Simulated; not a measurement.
# Ti2NO2 monolayer: phonons and vibrational spectra, part 2 of 2

Wanted: phonon frequencies of Ti2NO2 monolayer and what follows from them.

DFT PBEsol, scalar-relativistic, plane waves, PAW; PAW set soft_1.

So far. Step 4 (Tight relaxation): The largest force component left is 0.0083 meV/Å, within the tolerances set.

## Step 5: Zone-centre response

The zone centre comes first: it holds the modes that light can see, as far as symmetry allows. No field response is asked, since the mesh shows no gap.

Input file input.yaml:

```yaml
crystal:
  lattice:
    - [2.9638609372, 0.0, 0.0]
    - [-1.4819304686, 2.5667788649, 0.0]
    - [0.0, 0.0, 32.6]
  atoms:
    - { symbol: "N", position: [0.0, 0.0, 0.3067484663] }
    - { symbol: Ti, position: [0.3333333333, 0.6666666667, 0.3451693486] }
    - { symbol: Ti, position: [0.6666666667, 0.3333333333, 0.2683275839] }
    - { symbol: O, position: [0.6666666667, 0.3333333333, 0.3741201157] }
    - { symbol: O, position: [0.3333333333, 0.6666666667, 0.2393768169] }
  periodic: [true, true, false]
kpoints:
  mp_grid: { grid: [18, 18, 1] }
hamiltonian:
  xc: pbesol
  pseudopotentials: { kind: paw, paw: { folder: soft_1 }, xc_functional: pbe }
scf:
  occupations: { method: methfessel_paxton, width: 0.2 }
output:
  eigenvalues: true
phonons:
  method: dfpt
```

The run is started by

```bash
> dft run input.yaml --threads 4 --pin off --max-ram 16384MiB --backend cpu --events-out ev --progress --plain --runs-dir out
```

Numbers of over 12 decimals in the logs are rounded to 6 here.

Output:

```text
Warning: crystal.symmetry: narrowed to the stabiliser of the run's FFT grids — unitary ops 12 → 6. A phonons.method: dfpt run fills in the rows of the dynamical matrix that it does not solve by its symmetry operations, which is exact only for operations that map its FFT grids onto themselves: filled in by any other, the frequencies could depend on the order in which like atoms are typed, or, by more than the grids' own error, on where the crystal sits among the grids' points. Excluded: 6 operations. The run can therefore solve more perturbations, solve them on more k-points, or both, and cost more. [rest of the remark cut]
[...]
Crystal: 5 atoms, lattice volume = 248.007 Å³
Basis set: ecut = 420 eV, 4729 PW (Γ), exchange–correlation on 40×40×450 points (8 copies of the dense FFT grid, shifted against one another)
Bands: 26, of which v1, the nominal top of the filled ones, is band 21 counted from 1 (20 counted from 0)
Symmetry: 12 space group operations
k-points: 91 of 324 (irreducible under 2 space group operations, time reversal used)
[...]
SCF iter   1: F=—  HF=-6461.511291 eV  |F-HF|=—  |Δ(HF+E_count)|=         —  Δρ=9.49e-2  dr2=2.47e1  ethr=3.10e-3  ⟨swp⟩=9.4  Hψ=16400  notcnv=0
[...]
SCF iter  13: F=-6455.456383 eV  HF=-6455.456383 eV  |F-HF|=8.19e-12  |Δ(HF+E_count)|=  4.37e-11  S|Δr|=    0.00e0  Δρ=3.80e-8  dr2=2.58e-12  ethr=1.00e-12  ⟨swp⟩=16.7  Hψ=20397  notcnv=0
SCF 1 converged in 13 iterations: F = -6455.456383 eV  dr2 = 2.58e-12
[...]
DFPT response loops at Γ: preconditioner auto → none (partly filled bands, converged f_vac=0.778); β = 0.50; Broyden in place of MSR1
SCF converged after 13 iterations
[...]
Free energy (F): -6455.456383 eV
[...]
Internal energy: -6455.447985 eV  (E = F + TS)
E sigma→0 (E₀):  -6455.454283 eV
Entropy (-TS):   -0.008398 eV (-1.680 meV/atom)
Fermi energy:    -5.821950 eV
[...]
--- Band table (eV; the first three rows and the last of 91) ---
  k-point 0: bands = [... 17 lower, -8.6229, -8.0855, -8.0855, -5.7904, -5.7904, -5.0033, -4.7943, -4.7943, ... 1 higher]
  k-point 1: bands = [... 17 lower, -8.5335, -8.3365, -8.2085, -5.7216, -5.6587, -5.1304, -4.7890, -4.6244, ... 1 higher]
  k-point 2: bands = [... 17 lower, -8.9591, -8.4948, -8.3593, -5.7279, -5.3688, -5.1145, -4.7419, -4.4008, ... 1 higher]
  k-point 90: bands = [... 17 lower, -9.9496, -9.7707, -9.4196, -5.5297, -4.7647, -4.4002, -4.0982, -3.8510, ... 1 higher]
--- Phonons (Γ-DFPT): 10 representative perturbations + reference, on 91 of 324 k-points (Σ response iterations 66) ---
  ASR residual: 6.305e-5 → 0.000e0 eV/Å²; symmetrization residual: 7.596e-6 eV/Å²
  The last average, over the group as it would stand without the narrowing to the FFT grids, took up to 1.201e-6 eV/Å² of the zone centre's force constants
  ASR residual per site (eV/Å²): 6.31e-5 4.36e-5 4.21e-5 2.99e-5 2.95e-5
  Γ frequencies (cm⁻¹): -108.41 -108.41 0.00 0.00 0.00 243.41 243.41 295.73 350.82 350.82 501.57 501.57 596.23 606.06 665.69
  non-analytic LO–TO correction: not included (Born effective charges unavailable; polar crystals: no LO–TO splitting at Γ)
```

Elapsed: 4.3 min, on 4 threads of Arm Neoverse V1, shared host; peak memory 2.2 GiB.

This run has no spin polarisation, although Ti can carry a moment.

This step gave:

- sum-rule residual before enforcement: 6.31e-5 eV/Å²
- point group: -3m
- highest optical mode at the zone centre (no LO-TO term): 665.7 cm⁻¹
- lowest optical zone-centre mode: -108.4 cm⁻¹

Patterns of degenerate modes are one choice out of their space. Modes at Γ, with each element's share of the kinetic energy (negative means imaginary):

```tsv
mode	frequency (cm⁻¹)	symmetry	N %	Ti %	O %
1	-108.4	Eg	0	94	6
2	-108.4	Eg	0	94	6
3	0.0	acoustic	10	68	23
4	0.0	acoustic	10	68	23
5	0.0	acoustic	10	68	23
6	243.4	Eg	0	6	94
7	243.4	Eg	0	6	94
8	295.7	A1g	0	67	33
9	350.8	Eu	8	31	61
10	350.8	Eu	8	31	61
11	501.6	Eu	82	1	17
12	501.6	Eu	82	1	17
13	596.2	A2u	20	10	70
14	606.1	A1g	0	33	67
15	665.7	A2u	70	23	7
```

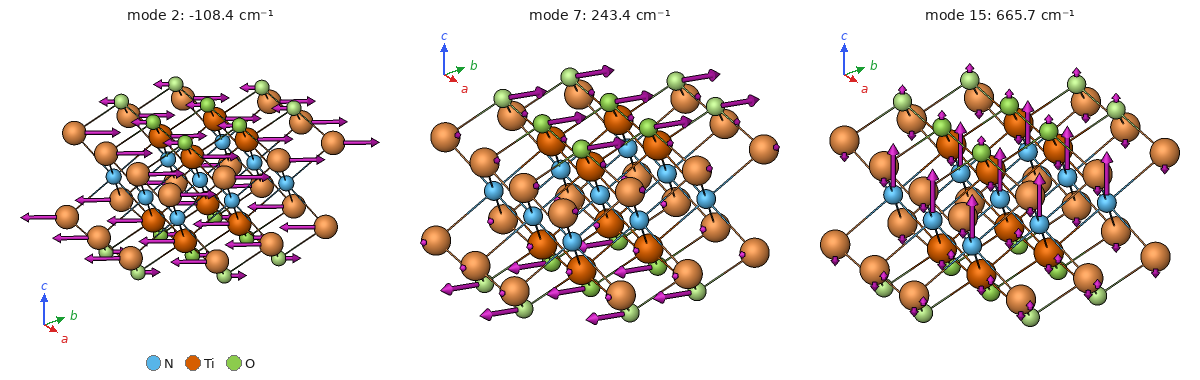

Displacement patterns of modes 2, 7 and 15 at Γ; arrows are exaggerated. 2×2×1 cells are drawn. Some periodic images of atoms are drawn too.

Before it was imposed, the acoustic sum rule was missed by 6.3e-5 eV/Å². Small misses are needed for a sound result but don't prove that mesh and cutoff are converged. The lowest optical mode is imaginary, 108.4i cm⁻¹, so the energy falls along it.

## Step 6: Response at finite wavevector

Stability and thermal properties need the whole zone. Linear response on a 4×4×1 q mesh gives force constants as far as a supercell of that size would.

Edit input.yaml of step 5 so:

```diff
@@ -13,3 +13,3 @@
 kpoints:
-  mp_grid: { grid: [18, 18, 1] }
+  mp_grid: { grid: [20, 20, 1] }
 hamiltonian:
@@ -23 +23,10 @@
   method: dfpt
+  qmesh: [4, 4, 1]
+  temperatures: { t_max: 1000, t_step: 50 }
+  qpath:
+    path:
+      - [0.0, 0.0, 0.0]
+      - [0.5, 0.0, 0.0]
+      - [0.33333333, 0.33333333, 0.0]
+      - [0.0, 0.0, 0.0]
+    npoints: 10
```

Output:

```text
[...]
Crystal: 5 atoms, lattice volume = 248.007 Å³
Basis set: ecut = 420 eV, 4729 PW (Γ), exchange–correlation on 40×40×450 points (8 copies of the dense FFT grid, shifted against one another)
Bands: 26, of which v1, the nominal top of the filled ones, is band 21 counted from 1 (20 counted from 0)
Symmetry: 12 space group operations
k-points: 44 of 400 (irreducible under 6 space group operations, time reversal used)
[...]
SCF iter   1: F=—  HF=-6461.512425 eV  |F-HF|=—  |Δ(HF+E_count)|=         —  Δρ=9.49e-2  dr2=2.47e1  ethr=3.10e-3  ⟨swp⟩=9.3  Hψ=7924  notcnv=0
[...]
SCF iter  14: F=-6455.456336 eV  HF=-6455.456336 eV  |F-HF|=6.37e-12  |Δ(HF+E_count)|=  6.30e-10  S|Δr|=    0.00e0  Δρ=1.92e-8  dr2=6.02e-13  ethr=1.00e-12  ⟨swp⟩=15.9  Hψ=9773  notcnv=0
SCF 1 converged in 14 iterations: F = -6455.456336 eV  dr2 = 6.02e-13
[...]
phonons: the bands overlap, so this run is a metal and interpolates without the dipole-dipole term. If the crystal is really an insulator or semiconductor, its LO-TO splitting is missing
NSCF: frozen V_eff on 44 k-points
[...]
DFPT response loops at q = (0, 0, 0) (fractional): preconditioner auto → none (partly filled bands, converged f_vac=0.778); β = 0.50; Broyden in place of MSR1
[...]
SCF converged after 14 iterations
[...]
Free energy (F): -6455.456336 eV
[...]
Internal energy: -6455.447577 eV  (E = F + TS)
E sigma→0 (E₀):  -6455.454146 eV
Entropy (-TS):   -0.008758 eV (-1.752 meV/atom)
Fermi energy:    -5.821465 eV
[...]
--- Band table (eV; the first three rows and the last of 44) ---
  k-point 0: bands = [... 17 lower, -8.6227, -8.0852, -8.0852, -5.7900, -5.7900, -5.0030, -4.7939, -4.7939, ... 1 higher]
  k-point 1: bands = [... 17 lower, -8.5475, -8.2922, -8.1863, -5.7304, -5.6817, -5.1172, -4.7900, -4.6469, ... 1 higher]
  k-point 2: bands = [... 17 lower, -8.8206, -8.4310, -8.3862, -5.7095, -5.4294, -5.1397, -4.7581, -4.4430, ... 1 higher]
  k-point 43: bands = [... 17 lower, -10.2288, -9.7129, -9.5777, -5.2342, -4.7667, -4.7458, -3.9297, -3.8025, ... 1 higher]
--- Phonons (Γ-DFPT): 10 representative perturbations + reference (Σ response iterations 54) ---
  ASR residual: 2.034e-5 → 0.000e0 eV/Å²; symmetrization residual: 3.692e-6 eV/Å²
[...]
ASR residual per site (eV/Å²): 6.90e-6 6.04e-6 8.70e-6 2.03e-5 1.99e-5
[...]
--- Phonons (arbitrary-q DFPT): 4 irreducible q on the 4×4×1 mesh ---
  q = [0.0000, 0.0000, 0.0000] (star 1, of the zone-centre solve; hermiticity 2.66e-7, symmetrization 2.14e-13, taken by the last average 1.05e-7): -110.16 -110.16 -0.00 -0.00 -0.00 242.72 242.72 295.70 350.88 350.88 501.57 501.57 596.22 606.41 665.58
  q = [0.0000, 0.2500, 0.0000] (star 6, 15 solved perturbations on 210 of 400 k-point pairs; hermiticity 7.20e-7, symmetrization 2.09e-8, taken by the last average 1.59e-7): -224.65 -88.22 122.50 164.00 235.61 243.91 282.90 342.71 357.59 373.97 479.12 480.84 558.56 559.84 628.09
[...]
q = [0.2500, 0.2500, 0.0000] (star 6, 10 solved perturbations in 3050 linear systems a pass and spin channel, the states on 400 of 400 k-point pairs; hermiticity 2.28e-7, symmetrization 7.05e-11, taken by the last average 1.73e-7): -195.38 77.88 219.50 223.10 278.22 297.22 391.30 406.57 427.52 438.20 479.50 530.81 539.95 548.67 610.01
  sum rule: each row above includes the acoustic sum rule's correction from the zone centre's row sums; it moved no ω² by more than (0.59 cm⁻¹)²
  mesh force constants: q→R imaginary residual 2.78e-18; ASR residual 2.034e-5 → 0.000e0 eV/Å²; symmetrization residual 5.329e-15 eV/Å²
  interpolated dispersion: 31 rows × 15 modes
  density of states and harmonic sums: on the 24×24×1 q-mesh, interpolated from the force constants of a 4×4×1 supercell (no non-analytic term)
  largest difference from the sums on the solved wave vectors: F 5.54e-2 eV, S 7.70e-5 and C_V 2.47e-5 eV/K
  zero-point energy: 0.322011 eV/cell   skipped modes (ω ≤ 0): 75, of them read as no rigid motion or as one in doubt: 72 (1.181e0 modes/cell left out, lowest -250.16 cm⁻¹)   left out of the sums: 7.91e-2 of the cell's modes: C_V's classical limit lies that fraction below 3 k_B per atom; for a crystal, a wire or a layer, F and S can be off by more, and a phonons.interpolated_qmesh denser along its periods is the remedy for the sampling
```

The job ended after 28 min (4 threads; peak memory 5.2 GiB; 1.9 h of CPU time).

This step gave:

* sum-rule residual before enforcement: 2.03e-5 eV/Å²
* lowest frequency on the path: -250.2 cm⁻¹
* highest frequency on the path or at a solved wavevector: 665.6 cm⁻¹
* highest optical mode at the zone centre (no LO-TO term): 665.6 cm⁻¹
* lowest optical zone-centre mode: -110.2 cm⁻¹
* lowest mode on the q mesh (acoustic modes at Γ apart): -224.7 cm⁻¹

Frequencies (cm⁻¹) solved at each irreducible wavevector; negative means imaginary. Frequencies by wavevector, by row:

```tsv
q in reciprocal lattice units	star	mode 1	mode 2	mode 3	mode 4	mode 13	mode 14	mode 15
0 0 0	1	-110.2	-110.2	0	0	596.2	606.4	665.6
0 0.25 0	6	-224.7	-88.2	122.5	164	558.6	559.8	628.1
0 -0.5 0	3	54.3	193.5	196.2	228.8	534.1	553.5	632.7
0.25 0.25 0	6	-195.4	77.9	219.5	223.1	540	548.7	610
```

Interpolated from a 4×4×1 q mesh. Phonon branches along the path, in cm⁻¹:

```tsv
point	branch 1	branch 2	branch 3	branch 4	branch 12	branch 13	branch 14	branch 15
Γ	-110	-110	0	0	502	596	606	666
M	54	194	196	229	525	534	554	633
K	48	111	111	248	520	540	540	604
Γ	-110	-110	0	0	502	596	606	666
```

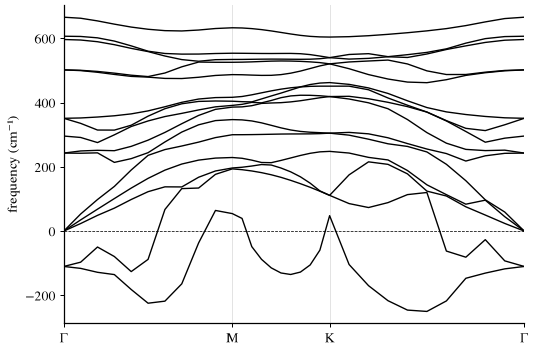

Phonon branches along the path.

The phonon density of states has structure finer than the step of the table below, so its rows give means over 50 cm⁻¹, whole bins alone (the curve runs from -255 to 665 cm⁻¹). Peaks (cm⁻¹: height): 225.0: 0.0347, 295.0: 0.0321, 405.0: 0.0493, 485.0: 0.0467, 535.0: 0.0631, 555.0: 0.0579, 625.0: 0.0428.

Tetrahedra on a 24×24×1 mesh, mean over bins of 10 cm-1. Interpolated from a 4×4×1 q mesh. The phonon density of states by wavenumber; means over each step:

```tsv
wavenumber (cm⁻¹)	phonon density of states (1/cm⁻¹/cell)
-200	0.00521
-150	0.00631
-100	0.00538
-50	0.00264
0	0.00180
50	0.00452
100	0.0147
150	0.0154
200	0.0220
250	0.0218
300	0.0263
350	0.0222
400	0.0381
450	0.0177
500	0.0266
550	0.0405
600	0.0165
```

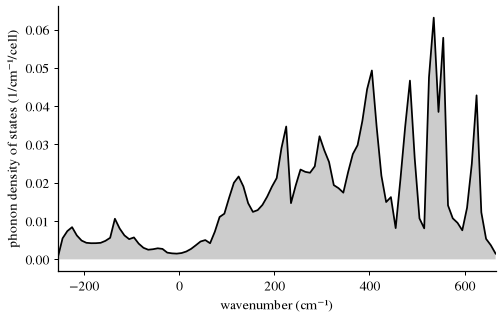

Phonon density of states, plotted against wavenumber.

The partial phonon density of states has structure finer than the step of the table below, so its rows give means over 100 cm⁻¹, whole bins alone (the curve runs from -260 to 696 cm⁻¹). Peaks (cm⁻¹: height): N 485.2: 0.0322, 551.3: 0.0199, 623.4: 0.0295; O 401.0: 0.0403, 533.3: 0.0302; Ti -236.1: 0.00632, -133.9: 0.00866, 106.5: 0.0186, 220.7: 0.0289, 298.8: 0.0159, 533.3: 0.0147.

Phonopy on the run's constants, 21x21x1 mesh, Gaussian sigma 6.8 cm-1. Interpolated from a 4×4×1 q mesh. Table of partial phonon density of states by wavenumber; means over each step; values in 1/cm⁻¹/cell:

```tsv
wavenumber (cm⁻¹)	N	O	Ti
-200	1.0e-4	8.3e-4	0.00439
-100	2.9e-5	6.0e-4	0.00499
0	7.6e-5	3.0e-4	0.00173
100	4.8e-4	0.00111	0.0115
200	3.7e-4	0.00244	0.0168
300	4.3e-4	0.0123	0.0108
400	0.00184	0.0250	0.00263
500	0.0157	0.0112	0.00443
600	0.0105	0.00623	0.00242
```

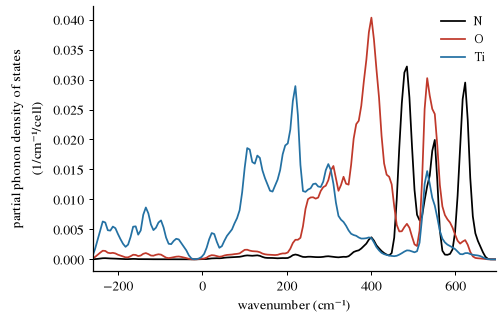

Partial phonon density of states against wavenumber.

Symmetry leaves 4 wavevectors to solve. The lowest mode among them, the acoustic zeros apart, lies at q = (0, 0.25, 0) and is imaginary, 224.7i cm⁻¹, so the energy falls along it. Between them the interpolated path dips to 250i cm⁻¹.

## Step 7: Another isotope, element N, natural mass 14.007 amu

An isotope changes the mass and not the force constants, so no new electronic calculation is needed; the shifts show which modes move this element.

The same force constants with the mass of N changed from 14.007 to 15.000 u (phonopy, no LO-TO term). Both lists are sorted by frequency; levels can cross, so a row need not hold one and the same mode. Modes under 3 cm⁻¹ are left out. Isotope shifts, by row, the first 40 of 57 rows:

```tsv
q	rank	natural mass (cm⁻¹)	changed mass (cm⁻¹)
0 0 0	1	-110.2	-110.2
0 0 0	2	-110.2	-110.2
0 0 0	6	242.7	242.7
0 0 0	7	242.7	242.7
0 0 0	8	295.7	295.7
0 0 0	9	350.9	349.8
0 0 0	10	350.9	349.8
0 0 0	11	501.6	487.8
0 0 0	12	501.6	487.8
0 0 0	13	596.2	591.1
0 0 0	14	606.4	606.4
0 0 0	15	665.6	651
0 0.25 0	1	-224.7	-224.3
0 0.25 0	2	-88.22	-88.22
0 0.25 0	3	122.5	122.2
0 0.25 0	4	164	163.7
0 0.25 0	5	235.6	235.5
0 0.25 0	6	243.9	243.6
0 0.25 0	7	282.9	282.9
0 0.25 0	8	342.7	342.6
0 0.25 0	9	357.6	357
0 0.25 0	10	374	372.9
0 0.25 0	11	479.1	465.1
0 0.25 0	12	480.8	467.9
0 0.25 0	13	558.6	557
0 0.25 0	14	559.8	558.9
0 0.25 0	15	628.1	609.8
0 -0.5 0	1	54.31	54.31
0 -0.5 0	2	193.5	193.5
0 -0.5 0	3	196.2	196.1
0 -0.5 0	4	228.8	228.8
0 -0.5 0	5	299.8	299.3
0 -0.5 0	6	346.9	346.9
0 -0.5 0	7	385.8	384.2
0 -0.5 0	8	391.1	391.1
0 -0.5 0	9	404.1	401.5
0 -0.5 0	10	416.3	416.3
0 -0.5 0	11	486.9	472.6
0 -0.5 0	12	525.3	517.6
0 -0.5 0	13	534.1	534.1
```

A mode of this element alone would shift by -3.37 %. The highest zone-centre frequency without the field goes from 665.6 to 651.0 cm⁻¹ (-2.2 %).

## Step 8: Isotope substitution, element O, natural mass 15.999 amu

The same for O, from 16.00 to 18.00 u.

The same force constants with the mass of O changed from 15.999 to 17.999 u (phonopy, no LO-TO term). Both lists are sorted by frequency; levels can cross, so a row need not hold one and the same mode. Modes under 3 cm⁻¹ are left out. Isotope shifts, by row, the first 40 of 57 rows:

```tsv
q	rank	natural mass (cm⁻¹)	changed mass (cm⁻¹)
0 0 0	1	-110.2	-109.7
0 0 0	2	-110.2	-109.7
0 0 0	6	242.7	229.7
0 0 0	7	242.7	229.7
0 0 0	8	295.7	289.6
0 0 0	9	350.9	338.4
0 0 0	10	350.9	338.4
0 0 0	11	501.6	497.2
0 0 0	12	501.6	497.2
0 0 0	13	596.2	571.8
0 0 0	14	606.4	583.7
0 0 0	15	665.6	663.5
0 0.25 0	1	-224.7	-222.1
0 0.25 0	2	-88.22	-87.41
0 0.25 0	3	122.5	121.4
0 0.25 0	4	164	163.3
0 0.25 0	5	235.6	232.5
0 0.25 0	6	243.9	240.4
0 0.25 0	7	282.9	268.7
0 0.25 0	8	342.7	326.6
0 0.25 0	9	357.6	339.9
0 0.25 0	10	374	356.5
0 0.25 0	11	479.1	475.9
0 0.25 0	12	480.8	476.8
0 0.25 0	13	558.6	535.3
0 0.25 0	14	559.8	542.5
0 0.25 0	15	628.1	625.8
0 -0.5 0	1	54.31	54.24
0 -0.5 0	2	193.5	193.2
0 -0.5 0	3	196.2	196
0 -0.5 0	4	228.8	228.5
0 -0.5 0	5	299.8	292.6
0 -0.5 0	6	346.9	340.2
0 -0.5 0	7	385.8	366.3
0 -0.5 0	8	391.1	369
0 -0.5 0	9	404.1	386.4
0 -0.5 0	10	416.3	393.1
0 -0.5 0	11	486.9	484.3
0 -0.5 0	12	525.3	511.6
0 -0.5 0	13	534.1	513.6
```

A mode of this element alone would shift by -5.72 %. The highest zone-centre frequency without the field goes from 665.6 to 663.5 cm⁻¹ (-0.3 %).

## Step 9: Isotope substitution, element Ti, natural mass 47.867 amu

The same for Ti, from 47.87 to 49.94 u.

The same force constants with the mass of Ti changed from 47.867 to 49.945 u (phonopy, no LO-TO term). Both lists are sorted by frequency; levels can cross, so a row need not hold one and the same mode. Modes under 3 cm⁻¹ are left out. Isotope shifts, by row, the first 40 of 57 rows:

```tsv
q	rank	natural mass (cm⁻¹)	changed mass (cm⁻¹)
0 0 0	1	-110.2	-108
0 0 0	2	-110.2	-108
0 0 0	6	242.7	242.4
0 0 0	7	242.7	242.4
0 0 0	8	295.7	291.5
0 0 0	9	350.9	348.6
0 0 0	10	350.9	348.6
0 0 0	11	501.6	501.4
0 0 0	12	501.6	501.4
0 0 0	13	596.2	595
0 0 0	14	606.4	602.3
0 0 0	15	665.6	662.5
0 0.25 0	1	-224.7	-221
0 0.25 0	2	-88.22	-86.64
0 0.25 0	3	122.5	120.5
0 0.25 0	4	164	160.9
0 0.25 0	5	235.6	231.7
0 0.25 0	6	243.9	240.2
0 0.25 0	7	282.9	282.2
0 0.25 0	8	342.7	341.3
0 0.25 0	9	357.6	356.9
0 0.25 0	10	374	373
0 0.25 0	11	479.1	478.9
0 0.25 0	12	480.8	480.2
0 0.25 0	13	558.6	555.6
0 0.25 0	14	559.8	556.5
0 0.25 0	15	628.1	627.4
0 -0.5 0	1	54.31	53.19
0 -0.5 0	2	193.5	189.5
0 -0.5 0	3	196.2	192.3
0 -0.5 0	4	228.8	224.2
0 -0.5 0	5	299.8	296.2
0 -0.5 0	6	346.9	341.6
0 -0.5 0	7	385.8	385.6
0 -0.5 0	8	391.1	391
0 -0.5 0	9	404.1	403.2
0 -0.5 0	10	416.3	416.2
0 -0.5 0	11	486.9	486.9
0 -0.5 0	12	525.3	522.3
0 -0.5 0	13	534.1	530.7
```

A mode of this element alone would shift by -2.10 %. The highest zone-centre frequency without the field goes from 665.6 to 662.5 cm⁻¹ (-0.5 %).

## Step 10: What came out

```yaml
space_group_after_relaxation_within_0p01_a: P-3m1
area_per_atom: 1.52 Å²
electronic_character: no gap on this mesh
highest_optical_mode_at_the_zone_centre_no_lo_to_term: 666 cm⁻¹
lowest_optical_zone_centre_mode: -108 cm⁻¹
lowest_mode_on_the_q_mesh_acoustic_modes_at_gamma_apart: -225 cm⁻¹
highest_frequency_on_the_path_or_at_a_solved_wavevector: 666 cm⁻¹
imaginary_modes_on_the_4x4x1_q_mesh: yes
```

What this shows: Modes are clearly imaginary (beyond 10i cm⁻¹) at 3 of the 4 irreducible wavevectors, most at q = (0, 0.25, 0) (224.7i cm⁻¹), so this structure is not a minimum of the energy. The optical modes at Γ span -108 to 666 cm⁻¹ (negative means imaginary). The highest mode in this list at Γ, 665.7 cm⁻¹, has its largest share on N (70 % of the kinetic energy). With no gap, or one that is small against the smearing, the frequencies hang on the k mesh and the smearing, most of all near Kohn anomalies. The phonon runs are without spin polarisation, although the cell has an odd electron count. In a sheet or slab the interpolated bending branch near Γ is rough, since the rotational sum rule isn't imposed. The PAW files were made for PBE and serve the other functionals too. The starting cell was built on a prototype and not taken from a measurement. These are harmonic frequencies at zero temperature: anharmonic shifts, linewidths and thermal expansion are left out.

[Logs are printed without paths, hosts, clocks, repeated set-up lines and the standing remarks that a program may print on its own settings, such as how far it seeks lower states.]

[Hosts, paths, dates, database ids (printed as entryN), source tags and the programs' standing remarks are cut or masked in the printed files.]
